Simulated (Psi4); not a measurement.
**ClF (chlorine monofluoride) at HF/cc-pVTZ (density fitting with cc-pvtz-jkfit, sweep point 4)**

What is the vertical electron affinity of ClF (chlorine monofluoride) at HF/cc-pVTZ (density fitting with cc-pvtz-jkfit, sweep point 4)? 

The results are computed with Psi4 1.11.

2 further runs of the same task are left out: 2 set aside as unsound or not needed.

### 1 The structure to begin with

ClF: 2 atoms, total charge 0, spin state singlet. As SMILES, `FCl`. The shape is that of a GFN2-xTB optimisation.

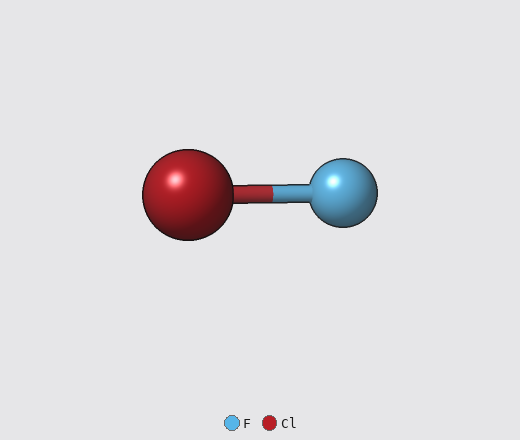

The structure, seen from a chosen angle (fluorine blue, chlorine red).

### 2 A single-point energy at HF/cc-pVTZ (density fitting with cc-pvtz-jkfit, sweep point 4)

The input, calc.in:

```
memory 1600 MB

molecule mol {
  F      0.00000000     0.00000000     0.00000000
  Cl     0.00000000     0.00000000     3.17899177
  units bohr
  symmetry c1
}

set basis cc-pVTZ
set puream true
set scf_type df
set df_basis_scf cc-pvtz-jkfit

energy("scf")
```

On the command line:

```bash
$ psi4 -i calc.in -o calc.out -n 1
```

calc.out:

```text
[...]
  Running in c1 symmetry.
[...]
  Nuclear repulsion =   48.128466844064846
[...]
  Multiplicity = 1
[...]
  Nalpha       = 13
  Nbeta        = 13
[...]
    Number of basis functions: 64
[...]
   @DF-RHF iter   1:  -558.87345214735944   -4.19331e-01   3.86803e-03 ADIIS/DIIS
[...]
   @DF-RHF iter   7:  -558.89674151279883   -5.81249e-08   8.33517e-07 DIIS
[...]
    Orbital Energies [Eh]
    ---------------------
    Doubly Occupied:
       1A   -104.941317     2A    -26.351695     3A    -10.658182
       4A     -8.125388     5A     -8.121493     6A     -8.121493
       7A     -1.618100     8A     -1.106906     9A     -0.711275
      10A     -0.711275    11A     -0.681428    12A     -0.498564
      13A     -0.498564
[...]
  @DF-RHF Final Energy:  -558.89674151279883
   => Energetics <=
    Nuclear Repulsion Energy =             48.1284668440648460
    One-Electron Energy =                -869.7590549679740661
    Two-Electron Energy =                 262.7338466111104367
    Total Energy =                       -558.8967415127988261
[...]
 Multipole Moments:
 ------------------------------------------------------------------------------------
     Multipole            Electronic (a.u.)      Nuclear  (a.u.)        Total (a.u.)
 ------------------------------------------------------------------------------------
 L = 1.  Multiply by 2.5417464519 to convert [e a0] to [Debye]
 Dipole X            :         -0.0000000            0.0000000           -0.0000000
 Dipole Y            :         -0.0000000            0.0000000           -0.0000000
 Dipole Z            :          0.0585648            0.4861613            0.5447261
 Magnitude           :                                                    0.5447261
[...]
```

Run time: 2.7 s. Hardware: 1 thread of Intel Xeon Platinum 8259CL at 2.50GHz (Skylake/Cascade Lake), shared host; peak memory 0.28 GiB.

### 3 The doublet anion, same level

The input, input.in:

```
memory 1600 mb

molecule molecule1 {
  -1 2
  F      0.00000000     0.00000000     0.00000000
  Cl     0.00000000     0.00000000     3.17899177
  units au
  symmetry c1
}

set globals {
  basis        cc-pVTZ
  reference    uhf
  puream       true
  scf_type     df
  df_basis_scf cc-pvtz-jkfit
  maxiter      150
}

energy('scf')
print_variables()
```

On the command line:

```bash
$ psi4 -i input.in -o input.out -n 1
```

input.out:

```text
[...]
  Running in c1 symmetry.
[...]
  Nuclear repulsion =   48.128466844064846
[...]
  Multiplicity = 2
[...]
  Nalpha       = 14
  Nbeta        = 13
[...]
    Number of basis functions: 64
[...]
   @DF-UHF iter   1:  -558.84176864357278   -3.87647e-01   5.90840e-03 DIIS/ADIIS
[...]
   @DF-UHF iter  10:  -558.89875075358634   -3.18490e-08   4.81420e-07 DIIS
[...]
   @S^2 Observed:                7.643321049E-01
[...]
    Orbital Energies [Eh]
    ---------------------
    Alpha Occupied:
       1A   -104.548517     2A    -25.964398     3A    -10.273424
       4A     -7.750501     5A     -7.735169     6A     -7.735169
       7A     -1.304257     8A     -0.797370     9A     -0.449074
      10A     -0.369716    11A     -0.369716    12A     -0.167298
      13A     -0.167298    14A     -0.052029
    Alpha Virtual:
      15A      0.715552    16A      0.735483    17A      0.735483
      18A      0.861492    19A      0.934498    20A      0.934498
      21A      0.949124    22A      0.949124    23A      1.057129
      24A      1.295330    25A      1.309513    26A      1.309513
[...]
  @DF-UHF Final Energy:  -558.89875075358634
   => Energetics <=
    Nuclear Repulsion Energy =             48.1284668440648460
    One-Electron Energy =                -879.2349728724400393
    Two-Electron Energy =                 272.2077552747888376
    Total Energy =                       -558.8987507535863415
  UHF NO Occupations:
  HONO-2 :   12  A 1.9994154
  HONO-1 :   13  A 1.9948415
[...]
 Multipole Moments:
 ------------------------------------------------------------------------------------
     Multipole            Electronic (a.u.)      Nuclear  (a.u.)        Total (a.u.)
 ------------------------------------------------------------------------------------
 L = 1.  Multiply by 2.5417464519 to convert [e a0] to [Debye]
 Dipole X            :         -0.0000000            0.0000000           -0.0000000
 Dipole Y            :         -0.0000000            0.0000000           -0.0000000
 Dipole Z            :         -0.4608188            0.4861613            0.0253424
 Magnitude           :                                                    0.0253424
[...]
```

Wall time 2.8 s (1 thread of Intel Xeon Platinum 8259CL at 2.50GHz (Skylake/Cascade Lake), shared host); peak memory 0.28 GiB.

### 4 Outcome

Level: HF/cc-pVTZ (density fitting with cc-pvtz-jkfit, sweep point 4).

```
                                         quantity          value
                        singlet ClF: total energy  -558.89674 Eh
                       singlet ClF: dipole moment         1.38 D
                         singlet ClF: HOMO energy      -13.57 eV
                         singlet ClF: LUMO energy        1.21 eV
                       singlet ClF: HOMO–LUMO gap       14.78 eV
                      doublet anion: total energy  -558.89875 Eh
doublet anion: HOMO energy (highest over α and β)       -1.42 eV
 doublet anion: LUMO energy (lowest over α and β)       11.21 eV
                              doublet anion: ⟨S²⟩          0.764
vertical electron affinity (to the doublet anion)       0.055 eV
```

In words: At fixed nuclei the extra electron is bound by 0.05 eV (1.3 kcal/mol). The basis has no diffuse functions, so the error can be as large as this value.
